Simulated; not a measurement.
Geometry relaxation, with input and output: AlSiH$_{7}$O

System: AlSiH$_{7}$O.
Method: RKS PBE-D4/def2-SVP.

The input holds or restrains some coordinates. It belongs to a series of runs on one base structure; here: pulled along the bonds that form and break, towards end B. Figures and captions count atoms from 1; the log counts them from 0 in places.

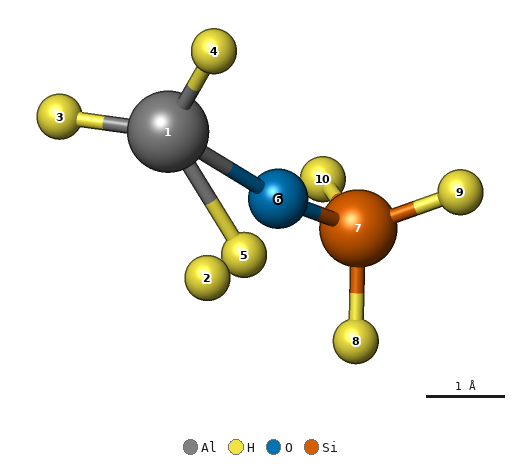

*The starting structure (ball-and-stick view, seen at a tilt; atoms are numbered from 1 in the order of the input). Sticks mark near contacts.*

Bond lengths as drawn: Al–H 1.54 to 1.93 Å, Al–O 2.18 Å, H–Si 1.46 to 1.47 Å and O–Si 1.62 Å.

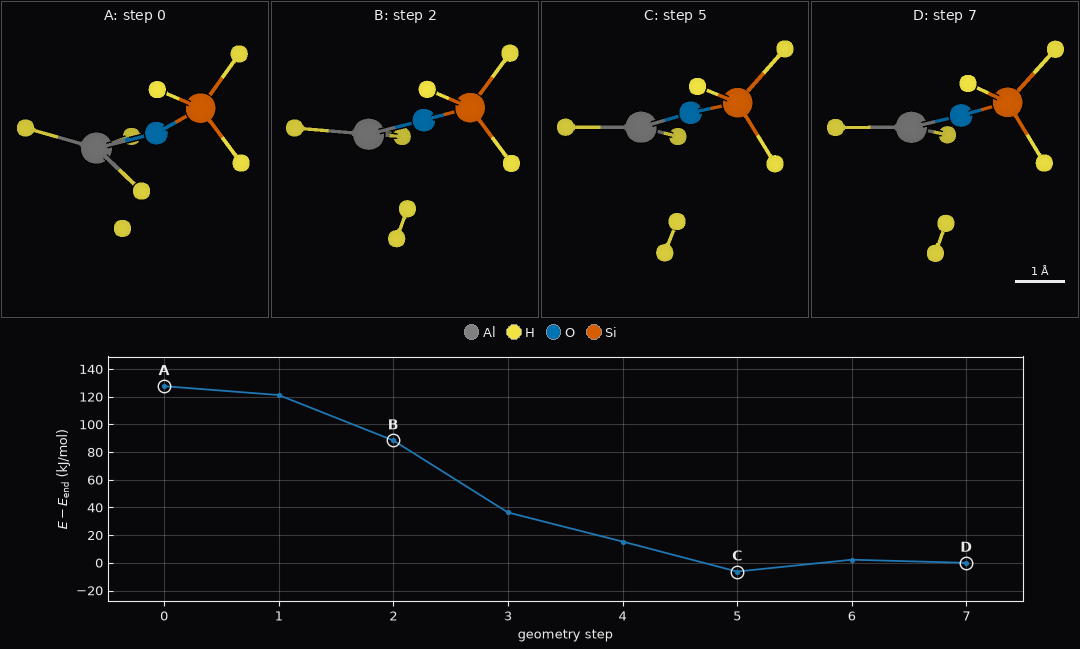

*Frames of the restrained relaxation (ball-and-stick view, seen at a tilt) above the curves, on which the letters mark them (the first geometry is step 0 here and step 1 in the log).*

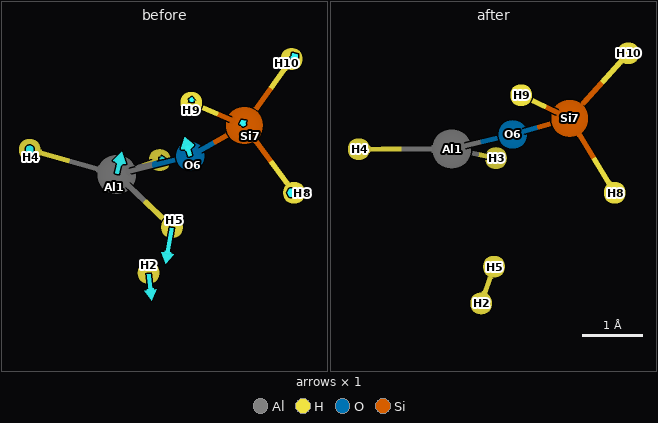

*Before (left) and after (right) the restrained relaxation, at one scale (ball-and-stick view, seen at a tilt). The teal arrows give the displacements, at true length.*

Over 7 geometry steps the energy falls by 127.7 kJ/mol. The largest force component goes from 4 to 2 eV/Å. The atom that moves furthest after the best rigid fit is H5 (0.69 Å). Largest moves by element: H 0.69 Å, Al 0.46 Å, O 0.42 Å, Si 0.16 Å. Among the contacts that change: Al1–H5 1.929 → 2.425 Å, Al1–O6 2.176 → 1.809 Å, H2–H5 0.984 → 0.709 Å, Al1–H3 1.539 → 1.589 Å. New bonds form: H2–H5 (0.98 → 0.71 Å). Among the angles that change: Al1–O6–Si7 169.4° → 178.0°, H3–Al1–H4 120.4° → 126.1°, H9–Si7–H10 112.3° → 108.3°. (Atoms are counted from 1 in the order of the input.)

The input and output of the run follow.

## The input
```yaml
crystal:
  periodic: [false, false, false]
  atoms:
    - { symbol: Al, position_ang: [-1.9228, 0.4195, -0.0602] }
    - { symbol: H, position_ang: [-1.3954, -1.387, 0.6243] }
    - { symbol: H, position_ang: [-2.5265, 0.4321, -1.4758] }
    - { symbol: H, position_ang: [-2.4212, 1.4099, 1.0088] }
    - { symbol: H, position_ang: [-0.5803, -0.8944, 0.3775] }
    - { symbol: O, position_ang: [0.2182, 0.0313, -0.0115] }
    - { symbol: Si, position_ang: [1.8345, 0.0121, -0.1009] }
    - { symbol: H, position_ang: [2.2181, -1.4024, -0.1513] }
    - { symbol: H, position_ang: [2.3526, 0.6567, 1.1076] }
    - { symbol: H, position_ang: [2.2228, 0.7222, -1.3184] }
basis:
  gaussian: { orbitals: def2-SVP }
hamiltonian:
  xc: pbe
  dispersion: d4
relax:
  f_tol: 0.15
  max_steps: 25
  restrain:
    - { distance: [0, 5], at: 1.87, k: 30.0 }
    - { distance: [4, 1], at: 0.62, k: 30.0 }
    - { distance: [0, 1], at: 2.82, k: 30.0 }
    - { distance: [4, 5], at: 2.27, k: 30.0 }
```

Launched with:
```bash
dft run input.yaml --threads 2 --pin off --max-ram 3072MiB --backend cpu --events-out ev --progress --plain --runs-dir out
```

## Log
```
The last accepted step is kept in [file] (removed where the run ends without a failure and the disk answers)
Engine: dft, x86_64-unknown-linux-gnu
Functional definition: PBE
  parameter kappa = 0.804
  parameter beta = 0.06672455060314922
  exchange = pbe_x(kappa = kappa, mu = beta*pi^2/3)
  correlation = pbe_c(beta = beta)
938 factors; their error is unknown
mean field evaluation 1: about -16612.0382 eV, gradient 5.6e1 eV
mean field evaluation 2: about -16515.1046 eV, gradient 1.7e2 eV
mean field evaluation 4: about -16618.2094 eV, gradient 5.3e0 eV
mean field evaluation 8: about -16618.3229 eV, gradient 4.7e-2 eV
mean field evaluation 16: about -16618.2668 eV, gradient 9.7e-6 eV
mean field -16618.26676324 eV, -610.7100392833 hartree, gradient 9.7e-6 eV, S^2 0.000000; 0 other end points of the search recorded, 0 dependent functions left out
the calculation of the forces begins
reference -16618.26680854 eV, -610.7100409480 hartree; 21, 21 occupied and 64, 64 virtual orbitals, 938 factors
relax step   1: F+E_penalty+E_count = -16618.44033525 eV  Δ(F+E_penalty+E_count) = +0.000e0 eV  max|allowed force component| = 4.040e0 eV/Å  E_restraint = 28.03365103 eV  max|allowed force component, restraints' pulls added| = 2.705e1 eV/Å  Δτ_max = 0.0000 Å  (25 SCF iters, accepted)
  distance Al 0 - O 5 = 2.1765 Å
  distance H 4 - H 1 = 0.9838 Å
  distance Al 0 - H 1 = 2.0025 Å
  distance H 4 - O 5 = 1.2829 Å
these checks for a lower state are left out or cut short: starts, cluster_reference, orbital_swaps, neighbouring_geometries, increment
938 factors; their error is unknown
mean field -16618.34220011 eV, -610.7128115370 hartree, gradient 8.0e-6 eV, S^2 0.000000; 0 other end points of the search recorded, 0 dependent functions left out
the calculation of the forces begins
reference -16618.34224641 eV, -610.7128132386 hartree; 21, 21 occupied and 64, 64 virtual orbitals, 938 factors
relax step   2: F+E_penalty+E_count = -16618.50698017 eV  Δ(F+E_penalty+E_count) = -6.664e-2 eV  max|allowed force component| = 3.789e0 eV/Å  E_restraint = 13.30421415 eV  max|allowed force component, restraints' pulls added| = 1.918e1 eV/Å  Δτ_max = 0.1949 Å  (32 SCF iters, accepted)
  distance Al 0 - O 5 = 2.1149 Å
  distance H 4 - H 1 = 0.8144 Å
  distance Al 0 - H 1 = 2.2713 Å
  distance H 4 - O 5 = 1.5714 Å
these checks for a lower state are left out or cut short: starts, cluster_reference, orbital_swaps, neighbouring_geometries, increment
938 factors; their error is unknown
mean field evaluation 32: about -16618.6821 eV, gradient 7.0e-6 eV
mean field -16618.68210948 eV, -610.7253029759 hartree, gradient 7.0e-6 eV, S^2 0.000000; 0 other end points of the search recorded, 0 dependent functions left out
the calculation of the forces begins
reference -16618.68215484 eV, -610.7253046431 hartree; 21, 21 occupied and 64, 64 virtual orbitals, 938 factors
relax step   3: F+E_penalty+E_count = -16618.84680746 eV  Δ(F+E_penalty+E_count) = -3.398e-1 eV  max|allowed force component| = 3.881e0 eV/Å  E_restraint = 4.08755406 eV  max|allowed force component, restraints' pulls added| = 1.015e1 eV/Å  Δτ_max = 0.1946 Å  (31 SCF iters, accepted)
  distance Al 0 - O 5 = 2.0094 Å
  distance H 4 - H 1 = 0.6975 Å
  distance Al 0 - H 1 = 2.4930 Å
  distance H 4 - O 5 = 1.8956 Å
these checks for a lower state are left out or cut short: starts, cluster_reference, orbital_swaps, neighbouring_geometries, increment
938 factors; their error is unknown
mean field -16619.22073226 eV, -610.7450969982 hartree, gradient 5.8e-6 eV, S^2 0.000000; 0 other end points of the search recorded, 0 dependent functions left out
the calculation of the forces begins
reference -16619.22077641 eV, -610.7450986205 hartree; 21, 21 occupied and 64, 64 virtual orbitals, 938 factors
relax step   4: F+E_penalty+E_count = -16619.38641119 eV  Δ(F+E_penalty+E_count) = -5.396e-1 eV  max|allowed force component| = 3.397e0 eV/Å  E_restraint = 0.14037473 eV  max|allowed force component, restraints' pulls added| = 3.288e0 eV/Å  Δτ_max = 0.1943 Å  (31 SCF iters, accepted)
  distance Al 0 - O 5 = 1.8380 Å
  distance H 4 - H 1 = 0.6726 Å
  distance Al 0 - H 1 = 2.7707 Å
  distance H 4 - O 5 = 2.2140 Å
these checks for a lower state are left out or cut short: starts, cluster_reference, orbital_swaps, neighbouring_geometries, increment
938 factors; their error is unknown
mean field -16619.43805438 eV, -610.7530834387 hartree, gradient 6.0e-6 eV, S^2 0.000000; 0 other end points of the search recorded, 0 dependent functions left out
the calculation of the forces begins
reference -16619.43809897 eV, -610.7530850773 hartree; 21, 21 occupied and 64, 64 virtual orbitals, 938 factors
relax step   5: F+E_penalty+E_count = -16619.60427255 eV  Δ(F+E_penalty+E_count) = -2.179e-1 eV  max|allowed force component| = 3.170e0 eV/Å  E_restraint = 0.27998232 eV  max|allowed force component, restraints' pulls added| = 2.095e0 eV/Å  Δτ_max = 0.1917 Å  (26 SCF iters, accepted)
  distance Al 0 - O 5 = 1.8012 Å
  distance H 4 - H 1 = 0.7377 Å
  distance Al 0 - H 1 = 2.8278 Å
  distance H 4 - O 5 = 2.2737 Å
these checks for a lower state are left out or cut short: starts, cluster_reference, orbital_swaps, neighbouring_geometries, increment
938 factors; their error is unknown
mean field -16619.66320659 eV, -610.7613576299 hartree, gradient 6.4e-6 eV, S^2 0.000000; 0 other end points of the search recorded, 0 dependent functions left out
the calculation of the forces begins
reference -16619.66325086 eV, -610.7613592567 hartree; 21, 21 occupied and 64, 64 virtual orbitals, 938 factors
relax step   6: F+E_penalty+E_count = -16619.82895986 eV  Δ(F+E_penalty+E_count) = -2.247e-1 eV  max|allowed force component| = 1.970e0 eV/Å  E_restraint = 0.33097122 eV  max|allowed force component, restraints' pulls added| = 2.494e0 eV/Å  Δτ_max = 0.1728 Å  (26 SCF iters, accepted)
  distance Al 0 - O 5 = 1.8102 Å
  distance H 4 - H 1 = 0.7553 Å
  distance Al 0 - H 1 = 2.8282 Å
  distance H 4 - O 5 = 2.2806 Å
these checks for a lower state are left out or cut short: starts, cluster_reference, orbital_swaps, neighbouring_geometries, increment
938 factors; their error is unknown
mean field -16619.57486517 eV, -610.7581111427 hartree, gradient 2.4e-5 eV, S^2 0.000000; 0 other end points of the search recorded, 0 dependent functions left out
the calculation of the forces begins
reference -16619.57490958 eV, -610.7581127747 hartree; 21, 21 occupied and 64, 64 virtual orbitals, 938 factors
relax step   7: F+E_penalty+E_count = -16619.74031651 eV  Δ(F+E_penalty+E_count) = +8.864e-2 eV  max|allowed force component| = 1.948e0 eV/Å  E_restraint = 0.16072906 eV  max|allowed force component, restraints' pulls added| = 3.385e-1 eV/Å  Δτ_max = 0.0971 Å  (26 SCF iters, accepted)
  distance Al 0 - O 5 = 1.8120 Å
  distance H 4 - H 1 = 0.7054 Å
  distance Al 0 - H 1 = 2.8172 Å
  distance H 4 - O 5 = 2.2773 Å
these checks for a lower state are left out or cut short: starts, cluster_reference, orbital_swaps, neighbouring_geometries, increment
938 factors; their error is unknown
mean field evaluation 64: about -16619.6522 eV, gradient 7.3e-3 eV
mean field -16619.59830881 eV, -610.7589726805 hartree, gradient 2.5e-5 eV, S^2 0.000000; 0 other end points of the search recorded, 0 dependent functions left out
the calculation of the forces begins
reference -16619.59835316 eV, -610.7589743103 hartree; 21, 21 occupied and 64, 64 virtual orbitals, 938 factors
relax step   8: F+E_penalty+E_count = -16619.76365989 eV  Δ(F+E_penalty+E_count) = -2.334e-2 eV  max|allowed force component| = 1.960e0 eV/Å  E_restraint = 0.17555718 eV  max|allowed force component, restraints' pulls added| = 2.019e-2 eV/Å  Δτ_max = 0.0433 Å  (25 SCF iters, accepted)
  distance Al 0 - O 5 = 1.8091 Å
  distance H 4 - H 1 = 0.7090 Å
  distance Al 0 - H 1 = 2.8163 Å
  distance H 4 - O 5 = 2.2768 Å
938 factors; their error is unknown
mean field -16619.59830881 eV, -610.7589726805 hartree, gradient 2.4e-5 eV, S^2 0.000000; 1 other end points of the search recorded, 0 dependent functions left out
the calculation of the forces begins
reference -16619.59835316 eV, -610.7589743103 hartree; 21, 21 occupied and 64, 64 virtual orbitals, 938 factors
Total energy: -16619.76370424 eV, -610.7650508502 hartree
Atom 0 at    -1.645157     0.750978    -0.195360 Å, force     1.819489    -0.430600     0.099286 eV/Å
Atom 1 at    -1.469397    -1.886051     0.777660 Å, force    -1.960330    -1.600731     0.677868 eV/Å
Atom 2 at    -2.411394     0.394796    -1.541220 Å, force    -0.002042     0.011585    -0.012896 eV/Å
Atom 3 at    -2.288701     1.402623     1.104166 Å, force    -0.000161     0.009336    -0.005592 eV/Å
Atom 4 at    -0.953733    -1.437716     0.588354 Å, force     1.859322     1.508485    -0.642291 eV/Å
Atom 5 at     0.133202     0.422523    -0.147898 Å, force    -1.719454     0.497665    -0.114092 eV/Å
Atom 6 at     1.768358     0.158175    -0.147343 Å, force    -0.007086    -0.013960     0.000587 eV/Å
Atom 7 at     2.040030    -1.325909    -0.127764 Å, force     0.006888     0.007480     0.000699 eV/Å
Atom 8 at     2.416495     0.773011     1.066191 Å, force     0.003669     0.009416     0.005173 eV/Å
Atom 9 at     2.410297     0.747569    -1.376686 Å, force    -0.000294     0.001323    -0.008742 eV/Å
Dipole moment:    -0.174063    -0.003124     0.005622 e Å
```

## Trajectory as extended XYZ (Å, eV, eV/Å), 8 frames, from step=1 to step=8
```
10
Properties=species:S:1:pos:R:3:forces:R:3 step=1 energy=-16618.44033
Al   -1.9228    0.4195   -0.0602    2.3933  -1.0778   0.3163
H    -1.3954   -1.3870    0.6243   -0.7079   0.6655  -0.2570
H    -2.5265    0.4321   -1.4758   -0.1777  -0.2502  -0.7229
H    -2.4212    1.4099    1.0088   -0.1031   0.2985   0.7039
H    -0.5803   -0.8944    0.3775    0.4274  -0.0667   0.0604
O     0.2182    0.0313   -0.0115   -4.0405   0.3807   0.0062
Si    1.8345    0.0121   -0.1009    0.5930   0.0040   0.0273
H     2.2181   -1.4024   -0.1513    0.4975  -0.6678  -0.0521
H     2.3526    0.6567    1.1076    0.6143   0.3354   0.5411
H     2.2228    0.7222   -1.3184    0.5036   0.3786  -0.6232
10
Properties=species:S:1:pos:R:3:forces:R:3 step=2 energy=-16618.50698
Al   -1.8678    0.5457   -0.1124    3.7888  -0.9107   0.1742
H    -1.3197   -1.5149    0.6700   -1.0237  -0.1337   0.0774
H    -2.5292    0.4312   -1.4872   -0.2916  -0.3321  -0.7623
H    -2.4229    1.4168    1.0178   -0.2041   0.2672   0.7970
H    -0.7136   -1.0245    0.4348    0.3036  -0.0133   0.0292
O     0.2088    0.1490   -0.0562   -3.7580   0.8276  -0.1291
Si    1.8351    0.0184   -0.1029   -0.4822   0.2971  -0.0577
H     2.2205   -1.4072   -0.1517    0.3114  -0.5270  -0.0198
H     2.3589    0.6598    1.1120    0.6270   0.2316   0.4902
H     2.2299    0.7257   -1.3240    0.7289   0.2935  -0.5991
10
Properties=species:S:1:pos:R:3:forces:R:3 step=3 energy=-16618.84681
Al   -1.7829    0.6569   -0.1600    3.8814  -0.6251   0.0655
H    -1.2994   -1.6279    0.7122   -2.8375  -2.3551   1.0978
H    -2.5324    0.4256   -1.4948   -0.1503  -0.2751  -0.5165
H    -2.4249    1.4178    1.0274   -0.0814   0.1438   0.5637
H    -0.8059   -1.1824    0.5012    2.3679   1.9901  -0.9303
O     0.1949    0.3049   -0.1149   -3.5866   0.6046  -0.0294
Si    1.8217    0.0271   -0.1054   -0.8628   0.5763  -0.1535
H     2.2207   -1.4112   -0.1516   -0.0032  -0.3017   0.0152
H     2.3664    0.6612    1.1168    0.4870   0.0909   0.3598
H     2.2418    0.7281   -1.3307    0.7854   0.1513  -0.4724
10
Properties=species:S:1:pos:R:3:forces:R:3 step=4 energy=-16619.38641
Al   -1.6619    0.7867   -0.2155    1.8481  -0.5394   0.1029
H    -1.3246   -1.7802    0.7716   -3.3969  -2.9035   1.3678
H    -2.5286    0.4156   -1.5122    0.2748   0.0008   0.0002
H    -2.4184    1.4220    1.0458    0.2771   0.0036  -0.0088
H    -0.8383   -1.3604    0.5722    3.2017   2.7196  -1.2866
O     0.1490    0.4745   -0.1763   -1.9199  -0.0364   0.1354
Si    1.7726    0.0585   -0.1142   -0.4939   0.6764  -0.2296
H     2.1959   -1.4021   -0.1490   -0.4503   0.0887   0.0174
H     2.3762    0.6574    1.1220    0.1168  -0.0125   0.0810
H     2.2779    0.7280   -1.3444    0.5424   0.0027  -0.1797
10
Properties=species:S:1:pos:R:3:forces:R:3 step=5 energy=-16619.60427
Al   -1.6784    0.6905   -0.1796    3.1697  -0.2514   0.1267
H    -1.3929   -1.9413    0.8149   -0.8356  -1.0088   0.3732
H    -2.3508    0.4133   -1.4698   -0.9044  -0.4685  -1.5061
H    -2.2453    1.3960    1.0054   -0.6863   0.6226   1.3327
H    -1.0270   -1.3386    0.5977    0.8066   0.8650  -0.3194
O     0.1097    0.4730   -0.1741   -0.8541   0.0408  -0.0088
Si    1.7597    0.1628   -0.1596   -0.6538  -0.0853   0.0684
H     2.0474   -1.3322   -0.1579   -0.1241   0.1858  -0.0712
H     2.3807    0.7010    1.1049    0.0397   0.0990  -0.0818
H     2.3968    0.7755   -1.3818    0.0423   0.0009   0.0863
10
Properties=species:S:1:pos:R:3:forces:R:3 step=6 energy=-16619.82896
Al   -1.6652    0.7590   -0.2061    1.9702  -0.4145   0.1169
H    -1.4428   -1.8730    0.8045   -0.5406  -0.3750   0.1688
H    -2.4203    0.3654   -1.5396   -0.0705  -0.0010  -0.0828
H    -2.3014    1.4095    1.0918   -0.0461   0.0379   0.0348
H    -0.8746   -1.4200    0.5984    0.4227   0.3025  -0.1397
O     0.1230    0.4798   -0.1738   -1.3318   0.2891  -0.0718
Si    1.7605    0.1502   -0.1485   -0.4070   0.0944  -0.0323
H     1.9998   -1.3444   -0.1677   -0.0443   0.0812   0.0092
H     2.3943    0.7157    1.0965    0.0184  -0.0054  -0.0136
H     2.4268    0.7579   -1.3554    0.0289  -0.0091   0.0105
10
Properties=species:S:1:pos:R:3:forces:R:3 step=7 energy=-16619.74032
Al   -1.6505    0.7271   -0.1907    1.8181  -0.2497   0.0029
H    -1.4363   -1.9009    0.8013   -1.9368  -1.8601   0.7934
H    -2.4110    0.3879   -1.5517    0.0239  -0.0167   0.0808
H    -2.2890    1.4213    1.0954    0.0179  -0.0684  -0.0398
H    -0.9713   -1.4127    0.5942    1.8565   1.7593  -0.7548
O     0.1366    0.4298   -0.1569   -1.9482   0.4960  -0.0928
Si    1.7650    0.1594   -0.1518    0.2237   0.0630   0.0517
H     2.0193   -1.3240   -0.1544    0.0467  -0.0578  -0.0053
H     2.4131    0.7465    1.0864   -0.0507  -0.0325  -0.1205
H     2.4242    0.7656   -1.3719   -0.0510  -0.0331   0.0844
10
Properties=species:S:1:pos:R:3:forces:R:3 step=8 energy=-16619.76366
Al   -1.6452    0.7510   -0.1954    1.8195  -0.4306   0.0993
H    -1.4694   -1.8861    0.7777   -1.9603  -1.6007   0.6779
H    -2.4114    0.3948   -1.5412   -0.0020   0.0116  -0.0129
H    -2.2887    1.4026    1.1042   -0.0002   0.0093  -0.0056
H    -0.9537   -1.4377    0.5884    1.8593   1.5085  -0.6423
O     0.1332    0.4225   -0.1479   -1.7195   0.4977  -0.1141
Si    1.7684    0.1582   -0.1473   -0.0071  -0.0140   0.0006
H     2.0400   -1.3259   -0.1278    0.0069   0.0075   0.0007
H     2.4165    0.7730    1.0662    0.0037   0.0094   0.0052
H     2.4103    0.7476   -1.3767   -0.0003   0.0013  -0.0087
```

## Key numbers

- outcome: converged under the restraints of the input
- total energy: −16619.7637 eV
- mean-field energy: −16619.5984 eV
- largest force (length of the vector) at the end, held atoms and coordinates included: 2.620 eV/Å
- hardware: 2 threads of Intel Xeon (Sapphire Rapids), 16 GiB of memory available, shared host
- wall time: 9.1 s (CPU time 17 s)
- peak memory: 0.14 GiB
